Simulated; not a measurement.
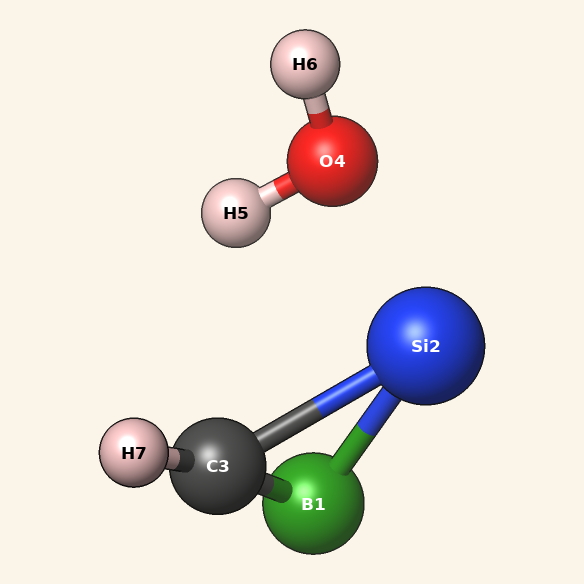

The computed structure is the end point of a PBE0-D4/def2-TZVP optimisation. No frequency run is at hand to confirm it as a minimum.

Give the bond lengths.

```json
{"bond": "B1–Si2", "length (Å)": "1.873"}
{"bond": "B1–C3", "length (Å)": "1.351"}
{"bond": "Si2–C3", "length (Å)": "2.060"}
{"bond": "C3–H7", "length (Å)": "1.076"}
{"bond": "O4–H5", "length (Å)": "0.967"}
{"bond": "O4–H6", "length (Å)": "0.964"}
```

Cost: the PBE0-D4/def2-TZVP run behind this (7 atoms in its input) took 25 s on 2 threads of Arm Neoverse V1. The host was shared with other jobs. The program was a development build.
